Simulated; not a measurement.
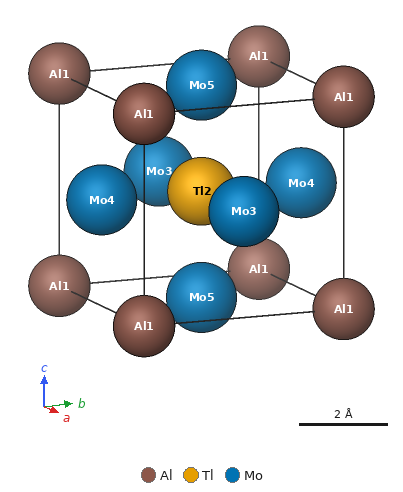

**Figure 1.** The structure as given in the input (spheres-only view of the cell of the calculation, seen slightly off an axis; atoms are numbered from 1 in the order of the input). An atom can appear more than once, as a periodic image.

**AlTlMo3: geometry relaxation (part 1 of 2)**

System: AlTlMo3 (Pm-3m, 5 atoms in the cell).
Method: DFT PBE, scalar-relativistic, plane waves, PAW, no spin polarisation.

The structure was made by swapping elements on the sites of another compound; it need not be a known phase. It belongs to a series of runs on one base structure; here: cubic perovskite type (Pm-3m, No. 221). Figures and captions count atoms from 1; the log counts them from 0 in places.

Log
```
Engine: dft, x86_64-unknown-linux-gnu
Pseudopotentials: kind: paw
Pseudopotential: Al, paw, valence charge 3, recommended cutoff 420 eV (normal), Al.paw
Pseudopotential: Tl, paw, valence charge 13, recommended cutoff 420 eV (normal), Tl.paw
Pseudopotential: Mo, paw, valence charge 14, recommended cutoff 420 eV (normal), Mo.paw
Functional definition: PBE
  parameter kappa = 0.804
  parameter beta = 0.06672455060314922
  exchange = pbe_x(kappa = kappa, mu = beta*pi^2/3)
  correlation = pbe_c(beta = beta)
Crystal: 5 atoms, lattice volume = 121.614 Å³
Basis set: ecut = 420 eV, 2373 PW (Γ), exchange–correlation on 72×72×72 points (8 copies of the dense FFT grid, shifted against one another)
Bands: 35, of which v1, the nominal top of the filled ones, is band 29 counted from 1 (28 counted from 0)
Symmetry: 48 space group operations
Space group: Pm-3m (ITA 221), of the structure as read, at distance tolerance 5.0e-5 Å
k-points: 35 of 512
Non-local potential: Al, projectors of the file, l = 0: 2, l = 1: 2, l = 2: 1
Non-local potential: Tl, projectors of the file, l = 0: 2, l = 1: 2, l = 2: 2, l = 3: 1
Non-local potential: Mo, projectors of the file, l = 0: 3, l = 1: 2, l = 2: 2, l = 3: 1
PAW form: soft (Blöchl's): semilocal exchange-correlation on the pseudo side does not see the compensation charge
PAW one-centre angular grid: Al, 110 points (default); XC on 64 Gauss nodes
PAW one-centre angular grid: Tl, 590 points (default); XC on 64 Gauss nodes
PAW one-centre angular grid: Mo, 590 points (default); XC on 64 Gauss nodes
Initial density: superposition of atomic densities (neutral atoms: chi_scale 0, normalization atom), corrected by the library's trained network
Initial wavefunctions: pseudopotential atomic-orbital guess
Functional: x = pbe(κ = 0.804, μ = 0.2195149727645171), c = pbe(β = 0.06672455060314922)
SCF iter   1: F=—  HF=-26836.808458 eV  |F-HF|=—  |Δ(HF+E_count)|=         —  Δρ=5.93e-3  dr2=7.55e-2  ethr=1.77e-3  ⟨swp⟩=5.9  Hψ=4508  notcnv=0
preconditioner: auto → Kerker (q_TF=auto, 2.412 Å⁻¹)  [metal: Δε(μ)=0.017 eV  Ē_g=5.926 eV  σ=0.100 eV  W_gap=0.10  n_scr=26 (ndim 8)  ℏωp=19.6 eV  f_vac=0.000  D(μ)=6.49/eV (n_scr^D=80)]
SCF iter   2: F=—  HF=-26836.799695 eV  |F-HF|=—  |Δ(HF+E_count)|=   8.76e-3  Δρ=3.11e-3  dr2=2.53e-2  ethr=1.30e-4  ⟨swp⟩=1.0  Hψ=1505  notcnv=0
SCF iter   3: F=—  HF=-26836.795081 eV  |F-HF|=—  |Δ(HF+E_count)|=   4.61e-3  Δρ=6.88e-4  dr2=1.98e-3  ethr=4.36e-5  ⟨swp⟩=2.0  Hψ=1516  notcnv=0
SCF iter   4: F=—  HF=-26836.794590 eV  |F-HF|=—  |Δ(HF+E_count)|=   4.91e-4  Δρ=1.43e-4  dr2=3.04e-5  ethr=3.41e-6  ⟨swp⟩=2.0  Hψ=1585  notcnv=0
SCF iter   5: F=—  HF=-26836.794572 eV  |F-HF|=—  |Δ(HF+E_count)|=   1.76e-5  Δρ=4.29e-5  dr2=1.26e-6  ethr=5.25e-8  ⟨swp⟩=2.0  Hψ=1821  notcnv=0
SCF iter   6: F=—  HF=-26836.794572 eV  |F-HF|=—  |Δ(HF+E_count)|=   2.46e-7  Δρ=8.52e-6  dr2=1.27e-7  ethr=1.72e-10  ⟨swp⟩=6.1  Hψ=5119  notcnv=0
SCF iter   7: F=-26836.794572 eV  HF=-26836.794572 eV  |F-HF|=1.26e-9  |Δ(HF+E_count)|=   1.13e-8  Δρ=1.96e-6  dr2=5.41e-9  ethr=1.72e-10  ⟨swp⟩=4.0  Hψ=3833  notcnv=0
SCF 1 converged in 7 iterations: F = -26836.794572 eV  dr2 = 5.41e-9
  greatest PAW one-centre occupation: 0.998 electrons in one spin orbital (limit 2), on the Mo atom at site 2 (counted from 0), in its partial waves of l = 0
relax step   1: F+E_penalty+E_count = -26836.79457245 eV  Δ(F+E_penalty+E_count) = +0.000e0 eV  max|allowed force component| = 4.920e-28 eV/Å  Δτ_max = 0.0000 Å  P = -0.195 GPa  Ω = 121.614 Å³  (7 SCF iters, dr2 threshold 1.00e-7 eV, accepted)
Crystal: 5 atoms, lattice volume = 121.221 Å³
Initial density: handed on by an earlier stage of this run
Initial wavefunctions: those handed on with the density
iter 1 solved again at ethr=6.11e-8 eV; its pass at ethr=3.10e-3 eV (dr2=3.54e-5 eV) is discarded
SCF iter   1: F=—  HF=-26836.794807 eV  |F-HF|=—  |Δ(HF+E_count)|=         —  Δρ=1.83e-4  dr2=4.70e-5  ethr=6.11e-8  ⟨swp⟩=2.9  Hψ=6194  notcnv=0
preconditioner: auto → Kerker (q_TF=auto, 2.413 Å⁻¹)  [metal: Δε(μ)=0.021 eV  Ē_g=5.925 eV  σ=0.100 eV  W_gap=0.12  n_scr=26 (ndim 8)  ℏωp=19.7 eV  f_vac=0.000  D(μ)=6.29/eV (n_scr^D=56)]
SCF iter   2: F=—  HF=-26836.794780 eV  |F-HF|=—  |Δ(HF+E_count)|=   2.65e-5  Δρ=9.05e-5  dr2=1.01e-5  ethr=6.11e-8  ⟨swp⟩=2.0  Hψ=1507  notcnv=0
SCF iter   3: F=—  HF=-26836.794779 eV  |F-HF|=—  |Δ(HF+E_count)|=   1.50e-6  Δρ=2.53e-5  dr2=9.23e-7  ethr=1.75e-8  ⟨swp⟩=2.1  Hψ=1476  notcnv=0
iter 4 did not close the SCF: its close was put off for the readings that it lacked (scf_convergence_deferred on its scf_iter line)
SCF iter   4: F=-26836.794779 eV  HF=-26836.794779 eV  |F-HF|=1.84e-8  |Δ(HF+E_count)|=   9.50e-8  Δρ=4.24e-6  dr2=3.46e-8  ethr=1.59e-9  ⟨swp⟩=2.0  Hψ=1606  notcnv=0
iter 5 did not close the SCF: its close was put off for the readings that it lacked (scf_convergence_deferred on its scf_iter line)
SCF iter   5: F=-26836.794779 eV  HF=-26836.794779 eV  |F-HF|=8.15e-10  |Δ(HF+E_count)|=   4.78e-9  Δρ=1.08e-6  dr2=1.29e-9  ethr=5.97e-11  ⟨swp⟩=2.0  Hψ=1589  notcnv=0
SCF iter   6: F=-26836.794779 eV  HF=-26836.794779 eV  |F-HF|=3.64e-11  |Δ(HF+E_count)|=  3.82e-10  Δρ=2.87e-7  dr2=8.82e-11  ethr=2.23e-12  ⟨swp⟩=1.1  Hψ=3253  notcnv=0
SCF 2 converged in 6 iterations: F = -26836.794779 eV  dr2 = 8.82e-11
  greatest PAW one-centre occupation: 0.998 electrons in one spin orbital (limit 2), on the Mo atom at site 4 (counted from 0), in its partial waves of l = 0
relax step   2: F+E_penalty+E_count = -26836.79477881 eV  Δ(F+E_penalty+E_count) = -2.064e-4 eV  max|allowed force component| = 1.075e-28 eV/Å  Δτ_max = 0.0000 Å  P = +0.117 GPa  Ω = 121.221 Å³  energy of the carried Pulay correction = +1.093e-4 eV  (6 SCF iters, dr2 threshold 9.53e-8 eV, accepted)
Crystal: 5 atoms, lattice volume = 121.368 Å³
iter 1 solved again at ethr=8.71e-9 eV; its pass at ethr=3.10e-3 eV (dr2=5.05e-6 eV) is discarded
SCF iter   1: F=—  HF=-26836.794810 eV  |F-HF|=—  |Δ(HF+E_count)|=         —  Δρ=6.91e-5  dr2=6.72e-6  ethr=8.71e-9  ⟨swp⟩=2.9  Hψ=6133  notcnv=0
preconditioner: auto → Kerker (q_TF=auto, 2.412 Å⁻¹)  [metal: Δε(μ)=0.020 eV  Ē_g=5.918 eV  σ=0.100 eV  W_gap=0.11  n_scr=26 (ndim 8)  ℏωp=19.7 eV  f_vac=0.000  D(μ)=6.31/eV (n_scr^D=56)]
SCF iter   2: F=—  HF=-26836.794791 eV  |F-HF|=—  |Δ(HF+E_count)|=   1.86e-5  Δρ=3.40e-5  dr2=1.43e-6  ethr=8.71e-9  ⟨swp⟩=2.0  Hψ=1516  notcnv=0
SCF iter   3: F=—  HF=-26836.794791 eV  |F-HF|=—  |Δ(HF+E_count)|=   2.07e-7  Δρ=9.87e-6  dr2=1.41e-7  ethr=2.46e-9  ⟨swp⟩=2.1  Hψ=1436  notcnv=0
iter 4 did not close the SCF: its close was put off for the readings that it lacked (scf_convergence_deferred on its scf_iter line)
SCF iter   4: F=-26836.794791 eV  HF=-26836.794791 eV  |F-HF|=3.01e-9  |Δ(HF+E_count)|=   1.52e-8  Δρ=1.67e-6  dr2=5.49e-9  ethr=2.43e-10  ⟨swp⟩=2.0  Hψ=1627  notcnv=0
iter 5 did not close the SCF: its close was put off for the readings that it lacked (scf_convergence_deferred on its scf_iter line)
SCF iter   5: F=-26836.794791 eV  HF=-26836.794791 eV  |F-HF|=1.31e-10  |Δ(HF+E_count)|=  6.84e-10  Δρ=4.69e-7  dr2=2.33e-10  ethr=9.47e-12  ⟨swp⟩=2.0  Hψ=1600  notcnv=0
SCF iter   6: F=-26836.794791 eV  HF=-26836.794791 eV  |F-HF|=3.64e-12  |Δ(HF+E_count)|=  5.82e-11  Δρ=1.12e-7  dr2=1.35e-11  ethr=1.00e-12  ⟨swp⟩=1.2  Hψ=3318  notcnv=0
SCF 3 converged in 6 iterations: F = -26836.794791 eV  dr2 = 1.35e-11
relax step   3: F+E_penalty+E_count = -26836.79479126 eV  Δ(F+E_penalty+E_count) = -1.246e-5 eV  max|allowed force component| = 2.322e-29 eV/Å  Δτ_max = 0.0000 Å  P = -0.000 GPa  Ω = 121.368 Å³  energy of the carried Pulay correction = +6.840e-5 eV  (6 SCF iters, dr2 threshold 3.42e-8 eV, accepted)
Initial wavefunctions: pseudopotential atomic-orbital guess (no wavefunctions were taken with the density)
iter 1 solved again at ethr=1.37e-7 eV; its pass at ethr=3.10e-3 eV (dr2=7.92e-5 eV) is discarded
SCF iter   1: F=—  HF=-26836.794722 eV  |F-HF|=—  |Δ(HF+E_count)|=         —  Δρ=4.10e-6  dr2=4.68e-9  ethr=1.37e-7  ⟨swp⟩=3.1  Hψ=7801  notcnv=0
eigensolver tolerance schedule: the retry pair's looser diagonalisation over-reported the residual by 16935.06 of it (diagonalisation noise at 2.94 of the residual, at the tolerance the schedule requests for it); recorded, not acted on — ethr = c·dr2/N_el stays at c = 1.0e-1
preconditioner: auto → Kerker (q_TF=auto, 2.412 Å⁻¹)  [metal: Δε(μ)=0.020 eV  Ē_g=5.919 eV  σ=0.100 eV  W_gap=0.11  n_scr=26 (ndim 8)  ℏωp=19.7 eV  f_vac=0.000  D(μ)=6.31/eV (n_scr^D=56)]
SCF iter   2: F=—  HF=-26836.794707 eV  |F-HF|=—  |Δ(HF+E_count)|=   1.43e-5  Δρ=2.16e-6  dr2=1.00e-9  ethr=8.06e-12  ⟨swp⟩=3.1  Hψ=2853  notcnv=0
SCF iter   3: F=—  HF=-26836.794707 eV  |F-HF|=—  |Δ(HF+E_count)|=   1.04e-9  Δρ=8.68e-7  dr2=2.06e-10  ethr=1.73e-12  ⟨swp⟩=3.0  Hψ=2444  notcnv=0
iter 4 did not close the SCF: its close was put off for the readings that it lacked (scf_convergence_deferred on its scf_iter line)
SCF iter   4: F=-26836.794707 eV  HF=-26836.794707 eV  |F-HF|=0.00e0  |Δ(HF+E_count)|=  2.36e-10  Δρ=1.10e-7  dr2=1.66e-11  ethr=1.00e-12  ⟨swp⟩=2.0  Hψ=1260  notcnv=0
iter 5 did not close the SCF: its close was put off for the readings that it lacked (scf_convergence_deferred on its scf_iter line)
SCF iter   5: F=-26836.794707 eV  HF=-26836.794707 eV  |F-HF|=3.64e-12  |Δ(HF+E_count)|=    0.00e0  Δρ=4.46e-8  dr2=5.17e-12  ethr=1.00e-12  ⟨swp⟩=1.0  Hψ=1225  notcnv=0
iter 6 did not close the SCF: its close was put off for the readings that it lacked (scf_convergence_deferred on its scf_iter line)
SCF iter   6: F=-26836.794707 eV  HF=-26836.794707 eV  |F-HF|=1.09e-11  |Δ(HF+E_count)|=  3.64e-12  Δρ=2.51e-8  dr2=1.22e-12  ethr=1.00e-12  ⟨swp⟩=1.0  Hψ=1225  notcnv=0
iter 7 did not close the SCF: its close was put off for the readings that it lacked (scf_convergence_deferred on its scf_iter line)
SCF iter   7: F=-26836.794707 eV  HF=-26836.794707 eV  |F-HF|=7.28e-12  |Δ(HF+E_count)|=  7.28e-12  Δρ=1.04e-8  dr2=2.41e-13  ethr=1.00e-12  ⟨swp⟩=1.0  Hψ=1225  notcnv=0
SCF iter   8: F=-26836.794707 eV  HF=-26836.794707 eV  |F-HF|=3.64e-12  |Δ(HF+E_count)|=  1.09e-11  Δρ=3.69e-9  dr2=2.72e-14  ethr=1.00e-12  ⟨swp⟩=1.0  Hψ=2591  notcnv=0
SCF 4 converged in 8 iterations: F = -26836.794707 eV  dr2 = 2.72e-14
relax step   4: F+E_penalty+E_count = -26836.79470747 eV  Δ(F+E_penalty+E_count) = +8.380e-5 eV  max|allowed force component| = 2.094e-29 eV/Å  Δτ_max = 0.0000 Å  P = -0.000 GPa  Ω = 121.368 Å³  stress off target by 4.67e-4 GPa  SCF on the basis re-selected at this cell (its energy is not comparable with the rows above)  (8 SCF iters)
```

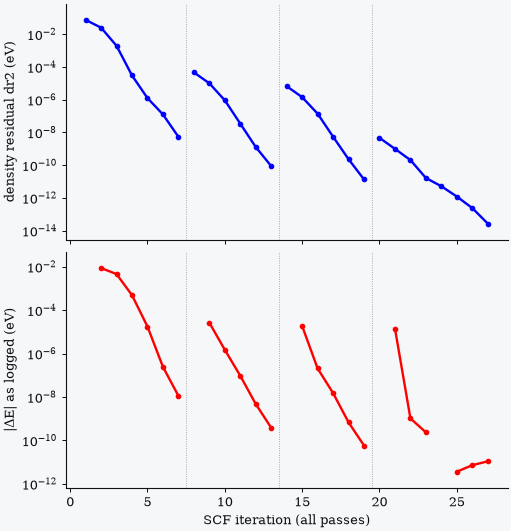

**Figure 2.** Convergence of the self-consistent field: density residual dr2 and size of the energy change against the SCF iteration. The dotted lines part the SCF passes of the relaxation: geometry steps, rejected trials and re-solves on a re-selected basis. The passes take 7, 6, 6 and 8 iterations.

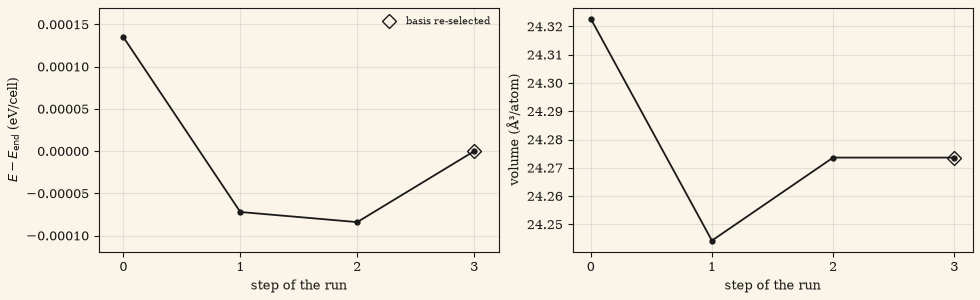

**Figure 3.** Progress of the relaxation, step by step (the first geometry is step 0 here and step 1 in the log). After 2 geometry steps the energy has fallen by 0.2 meV per cell of the calculation. All forces vanish by symmetry, so only the cell relaxes. The pressure goes from −0.20 to 0.00 GPa. No atom moves by more than 0.005 Å relative to the cell. Cell: a = b = c 4.954 → 4.951 Å (−0.1 %). Volume −0.2 %. The space group stays Pm-3m (No. 221). A last SCF at the same geometry on a re-selected plane-wave basis shifts the energy by +0.1 meV per cell of the calculation.

The PBE cell relaxation behind this (5 atoms in its input) took 31 s (wall time) on one thread of Intel Xeon Platinum 8375C (Ice Lake), with a peak memory of 0.51 GiB. Command: `dft run input.yaml --threads 1 --pin off --max-ram 2560MiB --backend cpu --events-out ev --progress --plain --runs-dir out`. The host was shared, so the time is rough. The program was a development build.
